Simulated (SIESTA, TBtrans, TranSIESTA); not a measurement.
# Green-function transport: Pd chain with one bond drawn out by 2.0 Å, part 4 of 4

Wanted: T(E) and the current-voltage curve of Pd chain with one bond drawn out by 2.0 Å. The current runs along the third cell vector; the first and last atoms are layers of the leads.

SIESTA 5.4.2, TranSIESTA 5.4.2 and TBtrans 5.4.2; PBEsol, numerical atomic orbitals (DZP), PseudoDojo norm-conserving files converted to PSML; Green functions with half-infinite leads (the session's first sound run).

So far. Step 10 (Transmission and current under bias, bias 0.4 V): The current is 5.14 μA for both spins, so I/V is 0.166 G0. TBtrans prints one spin, half of that. Step 11 (Self-consistent junction under bias, bias 0.7 V): The open region is not held to a fixed charge; it ends 0.016 electron under neutrality, which is small.

In doubt: a PseudoDojo file used here is known to give poor structures and forces, which bears on pressures, cells, forces and phonons.

### Step 12. The series together

The series side by side:

```
bias (V)  excess charge of the open region (e)
     0.1                               -0.0148
     0.2                               -0.0146
     0.4                               -0.0151
     0.7                               -0.0156
```

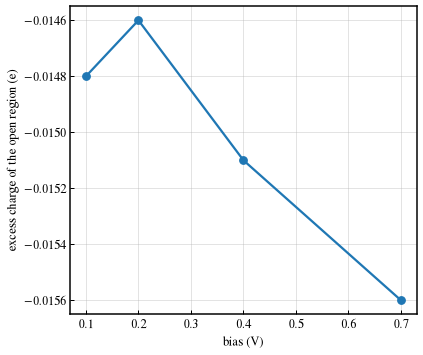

The series as plots.

The runs together. The potential energy less that at 0 V by z:

```
z (Å)  0.1 (eV)  0.2 (eV)  0.4 (eV)  0.7 (eV)
  0.0    0.0500     0.100     0.200     0.350
  2.5    0.0476    0.0952     0.191     0.334
  5.0    0.0461    0.0923     0.185     0.324
  7.5    0.0475    0.0956     0.190     0.333
 10.0    0.0515     0.105     0.210     0.371
 12.5    0.0324    0.0633     0.127     0.229
 15.0   -0.0452   -0.0907    -0.182    -0.318
 17.5   -0.0480   -0.0969    -0.201    -0.357
 20.0   -0.0475   -0.0942    -0.190    -0.332
 22.5   -0.0466   -0.0927    -0.187    -0.328
 25.0   -0.0484   -0.0967    -0.194    -0.340
```

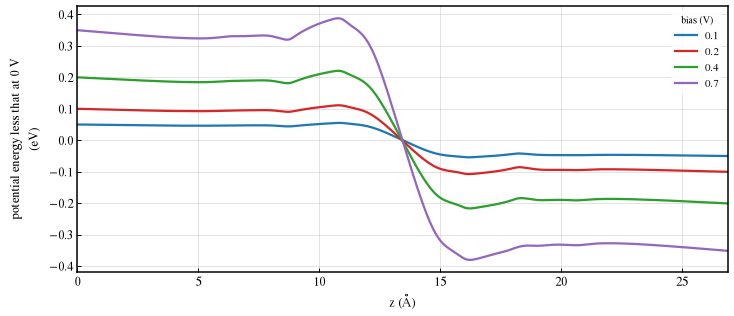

Potential energy less that at 0 V against z.

### Step 13. Transmission and current under bias, bias 0.7 V

This step: PBEsol, numerical atomic orbitals (DZP), PseudoDojo norm-conserving files converted to PSML; open system by non-equilibrium Green functions (TBtrans 5.4.2).

TBT.fdf reads:

```
TS.Voltage 0.7 eV
%block TBT.k
  1 0 0 0.0
  0 1 0 0.0
  0 0 1 0.0
%endblock TBT.k
%block TBT.Contour.line
  from -2.0125 eV to 2.0125 eV
  delta 0.025 eV
  method mid-rule
%endblock TBT.Contour.line
TBT.T.Bulk true
TBT.DOS.Gf true
TBT.T.Eig 3
TBT.Elecs.Eta 0.0001 eV
TBT.DOS.A true
TBT.Current.Orb true
%include DEV.fdf
```

Launch:

```bash
$ OMP_NUM_THREADS=1 mpirun -n 2 tbtrans TBT.fdf > main.tbt0.7.out
```

Output:

```text
[set-up: chosen lines alone; mixer, timer, moment and ruler lines and repeats of a warning are left out throughout]
                           *  WELCOME TO TBtrans  *
reinit: Reading from file TBT.fdf
reinit: System Label: DEV
tbt: Number of transport k-points = 1
tbt: Electronic temperature (reference)             =  300.0000 K
tbt: Voltage                                        =    0.7000 Volts
tbt:           >> Electrodes <<
tbt: >> Left
tbt:   Chemical shift                               =    0.350000 eV
tbt:   Electronic temperature                       =  300.000000 K
[...]
tbt:   Chemical shift                               =   -0.350000 eV
tbt:   Electronic temperature                       =  300.000000 K
tbt:   Electrode self-energy imaginary Eta          =  0.1000E-03 eV
ts:              >> TBtrans contour <<
 Left principal cell is perfect!
 Right principal cell is perfect!
Region (4): [A]-device
  [ 4 -- 7 ]
  [ 1 -- 3 ]
  [ 4 -- 5 ]
  [ 8 -- 10 ]
  [ 6 -- 7 ]
Region (3): [TRI] device region
tbt: [memory] sum of electrode and sparse: 694.211 kB
tbt: Estimated file size of DEV.TBT.nc: 2.329 MB
[...]
Currents (ensure entire Fermi function window):
Left -> Right, V [V] / I [A]: 0.700000     V / 0.376498E-05 A
Left -> Right, V [V] / P [W]: 0.700000     V / -.104963E-05 W
```

The job ended after 2.5 s (2 MPI ranks of Arm Neoverse V1, shared host; peak memory 0.2 GiB).

One spin; bias 0.7 V. The transmission by energy, zero at the mean Fermi level:

```
energy (eV)  transmission
    -2.0000       0.00737
    -1.7500       0.00922
    -1.5000        0.0111
    -1.2500        0.0129
    -1.0000        0.0146
    -0.7500        0.0306
    -0.5000        0.0555
    -0.2500        0.0790
     0.0000         0.141
     0.2500         0.197
     0.5000         0.193
     0.7500         0.246
     1.0000         0.294
     1.2500         0.342
     1.5000         0.393
     1.7500         0.447
     2.0000         0.505
```

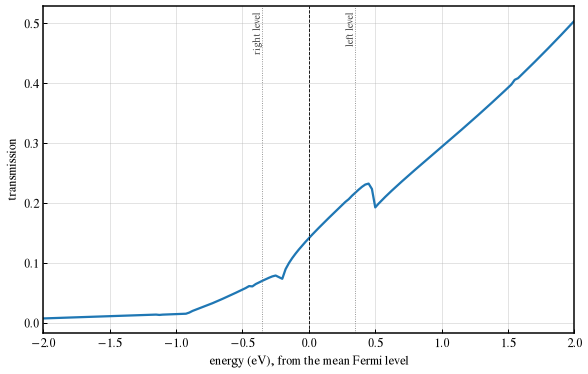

Transmission against energy.

The current is 7.53 μA for both spins, so I/V is 0.139 G0. TBtrans prints one spin, half of that.

### Step 14. Side by side

Results by setting:

```
bias (V)  current (A, both spins)
     0.1                  1.69e-6
     0.2                  3.02e-6
     0.4                  5.14e-6
     0.7                  7.53e-6
```

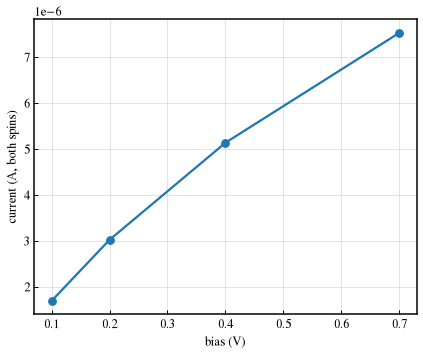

The series as plots.

The runs together. Transmission against energy, zero at the mean Fermi level:

```
energy (eV)      0.1      0.2      0.4      0.7
    -2.0000  0.00777  0.00776  0.00765  0.00737
    -1.7500  0.00970  0.00968  0.00956  0.00922
    -1.5000   0.0116   0.0116   0.0115   0.0111
    -1.2500   0.0135   0.0134   0.0133   0.0129
    -1.0000   0.0152   0.0152   0.0153   0.0146
    -0.7500   0.0171   0.0169   0.0190   0.0306
    -0.5000   0.0398   0.0380   0.0449   0.0555
    -0.2500    0.130    0.129    0.124   0.0790
     0.0000    0.225    0.221    0.149    0.141
     0.0500    0.239    0.164    0.161    0.153
     0.2500    0.157    0.155    0.206    0.197
     0.5000    0.203    0.203    0.201    0.193
     0.7500    0.246    0.247    0.247    0.246
     1.0000    0.291    0.291    0.292    0.294
     1.2500    0.338    0.339    0.340    0.342
     1.5000    0.389    0.389    0.391    0.393
     1.7500    0.444    0.444    0.445    0.447
     2.0000    0.502    0.504    0.503    0.505
```

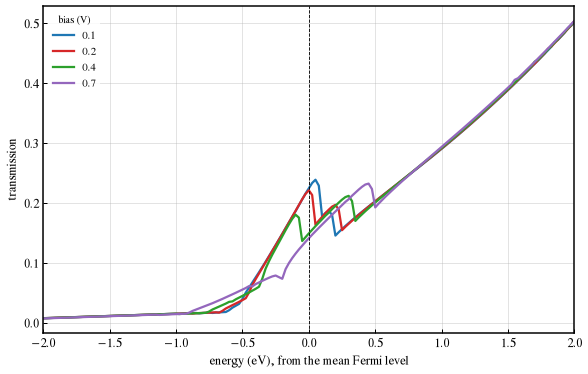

Transmission against energy.

### Step 15. Current against voltage, case first run

This step: PBEsol, numerical atomic orbitals (DZP), PseudoDojo norm-conserving files converted to PSML; open system by non-equilibrium Green functions (SIESTA post-processed).

The currents of all voltages are gathered, beside the estimate that a fixed zero-bias T(E) would give.

The current through one cell, both spins by bias:

```
bias (V)  self-consistent (μA)  from the zero-bias transmission (μA)
   0.000                     0                                     0
   0.100                  1.69                                  1.72
   0.200                  3.02                                  3.37
   0.400                  5.14                                  6.08
   0.700                  7.53                                  9.38
```

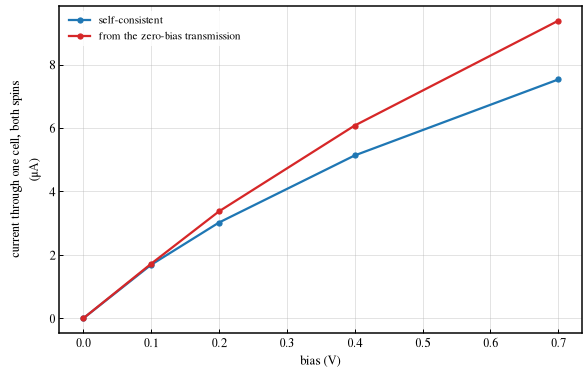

Current through one cell, both spins, plotted against bias.

### Step 16. The junction at zero bias: basis = "SZP"

This step: PBEsol, numerical atomic orbitals (SZP), PseudoDojo norm-conserving files converted to PSML; open system by non-equilibrium Green functions (TranSIESTA 5.4.2).

Changed here: basis SZP. A smaller basis is cheaper as a rule and a larger one more complete; the conductance shows what that is worth. The electrode was run again at this level first.

DEV.fdf reads:

```
SystemLabel DEV
NumberOfAtoms 10
NumberOfSpecies 1
%block ChemicalSpeciesLabel
  1 46 Pd
%endblock ChemicalSpeciesLabel
LatticeConstant 1.0 Ang
%block LatticeVectors
  9.000000 0.000000 0.000000
  0.000000 9.000000 0.000000
  0.000000 0.000000 27.000000
%endblock LatticeVectors
AtomicCoordinatesFormat Ang
%block AtomicCoordinatesAndAtomicSpecies
  4.500000 4.500000 1.250000 1
  4.500000 4.500000 3.750000 1
  4.500000 4.500000 6.250000 1
  4.500000 4.500000 8.750000 1
  4.500000 4.500000 11.250000 1
  4.500000 4.500000 15.750000 1
  4.500000 4.500000 18.250000 1
  4.500000 4.500000 20.750000 1
  4.500000 4.500000 23.250000 1
  4.500000 4.500000 25.750000 1
%endblock AtomicCoordinatesAndAtomicSpecies
XC.Functional GGA
XC.Authors PBEsol
PAO.BasisSize SZP
PAO.EnergyShift 0.01 Ry
PAO.SplitNorm 0.15
Mesh.Cutoff 300 Ry
ElectronicTemperature 300 K
Spin non-polarized
MaxSCFIterations 200
SCF.MustConverge true
SCF.DM.Tolerance 0.002
SCF.H.Tolerance 0.03 eV
TS.SCF.DM.Tolerance 0.0001
TS.SCF.H.Tolerance 2.205e-04 Ry
SCF.Mixer.Method Pulay
SCF.Mixer.Weight 0.1
SCF.Mixer.History 10
WriteMullikenPop 1
%block kgrid.MonkhorstPack
  1 0 0 0.0
  0 1 0 0.0
  0 0 6 0.0
%endblock kgrid.MonkhorstPack
%block TS.Elecs
  Left
  Right
%endblock TS.Elecs
%block TS.Elec.Left
  HS ELEC.TSHS
  DM-init bulk
  chemical-potential Left
  semi-inf-direction -A3
  electrode-position 1
  bulk true
  Eta 0.0001 eV
  Out-of-core true
  tbt.Out-of-core false
%endblock TS.Elec.Left
%block TS.Elec.Right
  HS ELEC.TSHS
  DM-init bulk
  chemical-potential Right
  semi-inf-direction +A3
  electrode-position end -1
  bulk true
  Eta 0.0001 eV
  Out-of-core true
  tbt.Out-of-core false
%endblock TS.Elec.Right
%block TS.ChemPots
  Left
  Right
%endblock TS.ChemPots
%block TS.ChemPot.Left
  mu V/2
  contour.eq
    begin
      C-Left
      T-Left
    end
%endblock TS.ChemPot.Left
%block TS.Contour.C-Left
  part circle
  from -110.0 eV + V/2 to -10 kT + V/2
  points 40
  method g-legendre
%endblock TS.Contour.C-Left
%block TS.Contour.T-Left
  part tail
  from prev to inf
  points 10
  method g-fermi
%endblock TS.Contour.T-Left
%block TS.ChemPot.Right
  mu -V/2
  contour.eq
    begin
      C-Right
      T-Right
    end
%endblock TS.ChemPot.Right
%block TS.Contour.C-Right
  part circle
  from -110.0 eV - V/2 to -10 kT - V/2
  points 40
  method g-legendre
%endblock TS.Contour.C-Right
%block TS.Contour.T-Right
  part tail
  from prev to inf
  points 10
  method g-fermi
%endblock TS.Contour.T-Right
TS.Elecs.Neglect.Principal true
TS.Contours.Eq.Pole 2.5 eV
%block TS.Contours.nEq
  neq
%endblock TS.Contours.nEq
%block TS.Contour.nEq.neq
  part line
  from -|V|/2 - 5 kT to |V|/2 + 5 kT
  delta 0.02 eV
  method mid-rule
%endblock TS.Contour.nEq.neq
SaveElectrostaticPotential true
DM.UseSaveDM true
SolutionMethod transiesta
TS.Voltage 0 eV
TS.SCF.dQ.Converge false
TS.Contours.nEq.Eta 0.005 eV
```

Launch:

```bash
$ OMP_NUM_THREADS=1 mpirun -n 2 siesta DEV.fdf > main.v0.scf0.out
```

Output:

```text
[...]
initatomlists: Number of atoms, orbitals, and projectors:     10   130   180
siesta: k-grid: Number of k-points = 4
ts: Voltage                                         =    0.0000 Volts
Attempting to read DM, EDM from TSDE file... Failed...
Attempting to read DM from file... Failed...
InitMesh: MESH = 96 x 96 x 288 = 2654208
[...]
iscf     Eharris(eV)        E_KS(eV)     FreeEng(eV)     dDmax    Ef(eV) dHmax(eV)
[...]
ts-scf:   12   -44247.048997   -44246.740057   -44246.740057  0.006960 -5.015651  0.123419
[...]
ts-q:    71.427    53.551     0.489    53.551     0.489 -0.448E-01
ts-scf:   15   -44246.671322   -44246.672981   -44246.672981  0.000056 -5.015651  0.000755
[...]
SCF Convergence by DM+H criterion
max |DM_out - DM_in|         :     0.0000562624
max |H_out - H_in|      (eV) :     0.0007550131
     Q(TS) - Q(dev)          :    -0.0448319680
SCF cycle converged after 15 iterations
Total charge                  [Q]  :    179.95517
Excess charge                [dQ]  : -4.48320E-02
siesta:         Total =  -36646.224784
siesta:         Fermi =      -5.015651
dhscf: Vacuum level (max, mean) =   -0.018314   -0.260980 eV
Job completed
```

It took 49 s on 2 MPI ranks; peak memory 0.68 GiB.

This step gave:

* orbitals: 130
* excess charge of the open region: -0.0448 e

The open region is not held to a fixed charge; it ends 0.045 electron under neutrality, which can shift levels.

### Step 17. T(E) at 0 V: basis = "SZP"

This step: PBEsol, numerical atomic orbitals (SZP), PseudoDojo norm-conserving files converted to PSML; open system by non-equilibrium Green functions (TBtrans 5.4.2).

TBT.fdf, as its differences from that of step 13:

```diff
@@ -1,2 +1,2 @@
-TS.Voltage 0.7 eV
+TS.Voltage 0 eV
 %block TBT.k
```

Launch:

```bash
$ OMP_NUM_THREADS=1 mpirun -n 2 tbtrans TBT.fdf > main.v0.tbt0.out
```

Output:

```text
[set-up: chosen lines alone; mixer, timer, moment and ruler lines and repeats of a warning are left out throughout]
                           *  WELCOME TO TBtrans  *
reinit: Reading from file TBT.fdf
reinit: System Label: DEV
tbt: Number of transport k-points = 1
tbt: Electronic temperature (reference)             =  300.0000 K
tbt: No applied bias
tbt:           >> Electrodes <<
tbt: >> Left
tbt:   Chemical shift                               =    0.000000 eV
tbt:   Electronic temperature                       =  300.000000 K
[...]
tbt:   Chemical shift                               =    0.000000 eV
tbt:   Electronic temperature                       =  300.000000 K
tbt:   Electrode self-energy imaginary Eta          =  0.1000E-03 eV
ts:              >> TBtrans contour <<
 Left principal cell is perfect!
 Right principal cell is perfect!
Region (4): [A]-device
  [ 4 -- 7 ]
  [ 1 -- 3 ]
  [ 4 -- 5 ]
  [ 8 -- 10 ]
  [ 6 -- 7 ]
Region (3): [TRI] device region
tbt: [memory] sum of electrode and sparse: 329.078 kB
tbt: Estimated file size of DEV.TBT.nc: 1.183 MB
[...]
Currents (ensure entire Fermi function window):
Left -> Right, V [V] / I [A]:  0.00000     V /  0.00000     A
Left -> Right, V [V] / P [W]:  0.00000     V /  0.00000     W
```

Wall time 1.3 s (2 MPI ranks); peak memory 0.2 GiB.

Numbers from this step:

```
transmission at the Fermi level : 0.2213
conductance                     : 0.2165 G₀
thermopower                     : -8.611 μV/K
```

One spin. Transmission against energy, zero at the Fermi level:

```
energy (eV)  transmission
    -2.0000       0.00918
    -1.7500        0.0111
    -1.5000        0.0129
    -1.2500        0.0146
    -1.0000        0.0162
    -0.7500        0.0174
    -0.5000        0.0196
    -0.2500        0.0975
     0.0000         0.221
     0.0750         0.248
     0.2500         0.142
     0.5000         0.180
     0.7500         0.219
     1.0000         0.261
     1.2500         0.308
     1.5000         0.359
     1.7500         0.415
     2.0000         0.476
```

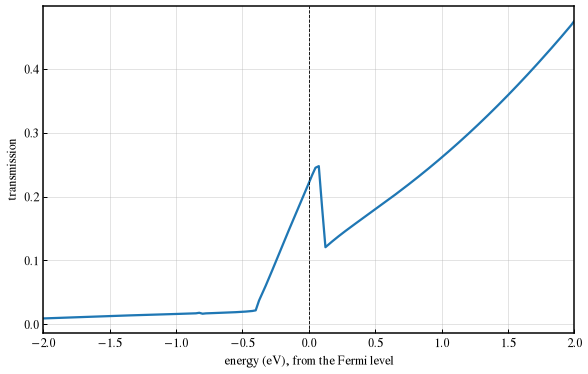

Transmission against energy.

The conductance is 0.216 G0, 3.0 % under that of the case first run. The largest eigenchannels at the Fermi level pass 0.20, 0.011 and 0.011. The thermopower is negative, since T(E) rises through the Fermi level.

### Step 18. The I-V curve, case basis SZP

This step: PBEsol, numerical atomic orbitals (SZP), PseudoDojo norm-conserving files converted to PSML; open system by non-equilibrium Green functions (SIESTA post-processed).

Current through one cell, both spins against bias:

```
bias (V)  self-consistent (μA)  from the zero-bias transmission (μA)
  0.0000                     0                                     0
  0.1000                  1.58                                  1.66
  0.2000                  2.72                                  3.16
```

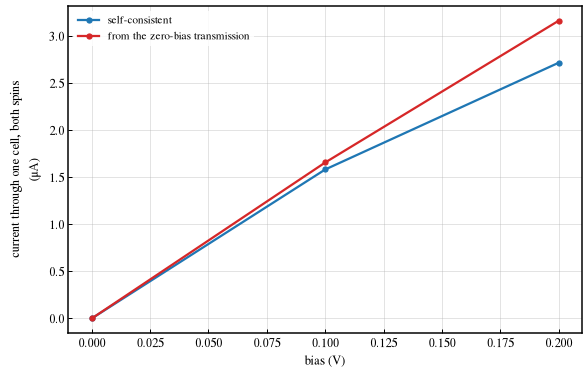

Current through one cell, both spins, plotted against bias.

### Step 19. Results

```json
{"conductance, first run": "0.223 G₀", "conductance, basis SZP": "0.216 G₀", "current at 0.7 V, first run": "7.53 μA", "current at 0.2 V, basis SZP": "2.72 μA"}
```

What this shows: The junction conducts 0.223 G0 at zero bias and carries 7.53 μA at 0.7 V. In the case first run the junction passes 5.6 % of what the lead's channels allow. At 0.7 V the self-consistent current is 0.80 times what the zero-bias transmission gives. The geometry stands as built, unrelaxed; at zero bias the first case bears forces up to 0.75 eV/Å on atoms away from the electrode layers. No spin polarisation was allowed, although thin structures of Pd can carry moments. The leads are evenly spaced chains of single atoms, an idealisation: real ones can dimerise or buckle, and some carry moments. Of the session's 20 records, 5 are not shown: repeated electrode runs and relaxations, cycles of the same form as earlier ones, some side tests of settings, or summaries that rest on unsound runs.

[Logs are printed without paths, hosts, clocks, repeated set-up lines and the standing remarks that a program may print on its own settings, such as how far it seeks lower states.]

[Hosts, paths, dates, database ids (printed as entryN), source tags and the programs' standing remarks are cut or masked in the printed files.]

[The hand estimate by Mott's formula is printed only where it lies within 25 % of the full integral.]
